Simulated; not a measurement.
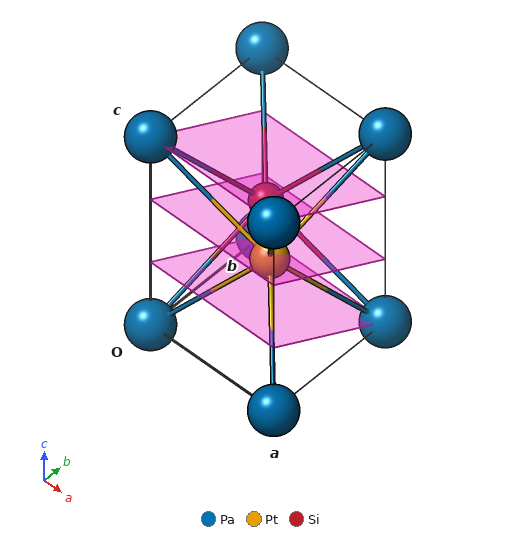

For PaSiPt, coordinates from a relaxation at fixed volume with DFT PBEsol, scalar-relativistic, plane waves, PAW; the starting structure was generated, so it need not be a known form of this composition: every member of one family of equally spaced planes, hx + ky + lz = a whole number, that cuts the unit cell is shaded (one member passes through the origin O, touching the cell only at an edge or corner). All values are computed from the atomic coordinates in the standard setting (tolerance 0.002 Å).

a = 4.201 Å, b = 4.201 Å, c = 3.719 Å, α = 90.00°, β = 90.00°, γ = 120.00°.

Q: What are the Miller indices?

A: (0 1 3), in four indices (0 1 −1 3); the opposite sign names the same planes. The member next to the origin meets the axes a never, b at 1, c at 1/3.

Q: What is the spacing?

A: d = 1.173 Å.

Q: Which atoms of the cell lie in these planes (within 0.03 Å)?

A: The Pa atom.

Q: The space group is P-6m2, No. 187. How many reflections hkl are equivalent to this one (itself included), and does it occur?

A: 12 reflections are equivalent in the Laue class 6/mmm. The space group allows the reflection.

Time and hardware: the PBEsol fixed-volume relaxation behind this (3 atoms in its input) took 6.3 s of wall time on 4 threads (processor not recorded). Launch command: `dft run input.yaml --threads 4 --pin off --max-ram 4096MiB --backend cpu --events-out ev --progress --plain --runs-dir out`. The program was a development build.
